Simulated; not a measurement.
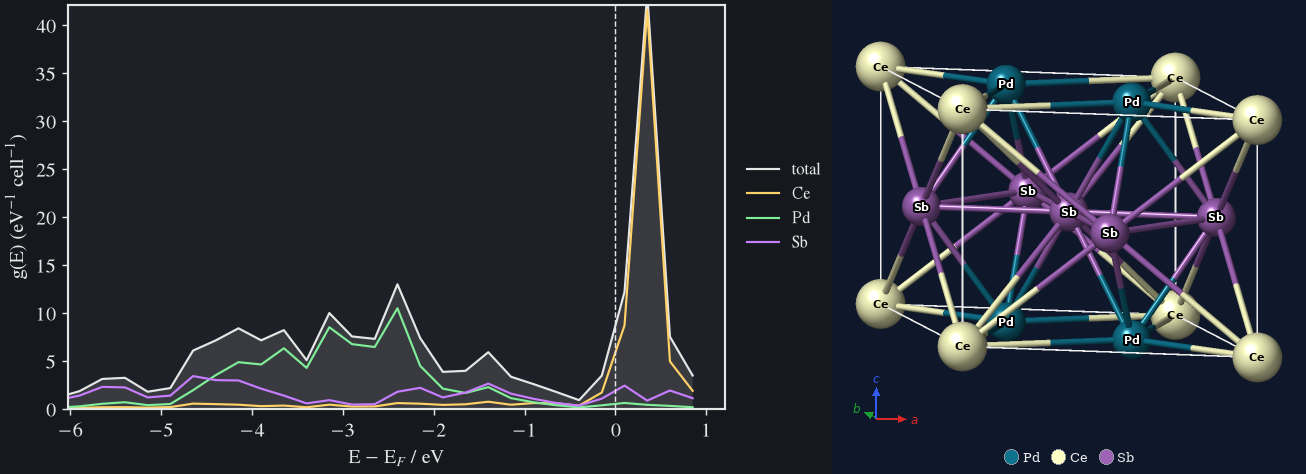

Figure made from data computed with an electronic-structure code.

Density of states, beside the structure. Energies are counted from the Fermi level. The partial curves are projected on Löwdin-orthogonalised atomic shells.

This input was run:

```
crystal:
  lattice:
    - [5.947668, 0.0, 0.0]
    - [-2.973834, 5.150836, 0.0]
    - [0.0, 0.0, 4.688259]
  atoms:
    - { symbol: Pd, position: [0.3333, 0.6667, 0.0] }
    - { symbol: Pd, position: [0.6666, 0.3333, 0.0] }
    - { symbol: Ce, position: [0.0, 0.0, 0.0] }
    - { symbol: Sb, position: [0.5, 0.0, 0.5] }
    - { symbol: Sb, position: [0.5, 0.5, 0.5] }
    - { symbol: Sb, position: [0.0, 0.5, 0.5] }
kpoints:
  mp_grid: { grid: [5, 5, 5], shift: [0, 0, 0] }
  band_path:
    path:
      - [0.0, 0.0, 0.0]
      - [0.49999984, 2.1e-07, 0.0]
      - [0.33333323, 0.33333366, 0.0]
      - [0.0, 0.0, 0.0]
      - [0.0, 0.0, 0.5]
      - [0.49999984, 2.1e-07, 0.5]
      - [0.33333323, 0.33333366, 0.5]
      - [0.0, 0.0, 0.5]
      - [0.49999984, 2.1e-07, 0.5]
      - [0.49999984, 2.1e-07, 0.0]
      - [0.33333323, 0.33333366, 0.5]
    npoints: 6
magnetization:
  spin_polarized: false
scf:
  occupations: { method: fermi_dirac }
  lower_state_search: "off"
  max_iter: 200
hamiltonian:
  pseudopotentials: { kind: paw }
  xc: pbe
basis:
  ecutwfc: 420
  fft_grid_basis: typed
output:
  forces: true
  stress: true
  eigenvalues: true
  bader: true
  populations: true
  elf: true
  write_potential: true
  volumetric_format: npy
  dos:
    e_range: [-12, 8]
    de: 0.05
    projected: { site_lists: { Ce: [Ce], Pd: [Pd], Sb: [Sb] } }
checkpoint:
  read: saved_state
```

Q: What is the density of states at the Fermi level?

A: It is a metal. The density of states at the Fermi level isn't well fixed here: it changes fast, and within 0.3 eV it runs from 1.9 to 37 per eV and cell.

The structure was built from a prototype or by substitution, so it need not be a known phase. The run has no spin polarisation, and a density of states this high at the Fermi level may favour a magnetic state.

Time and hardware: the run behind this (6 atoms in its input) took 42 s (wall time) on one thread (processor not recorded). The program was a development build.
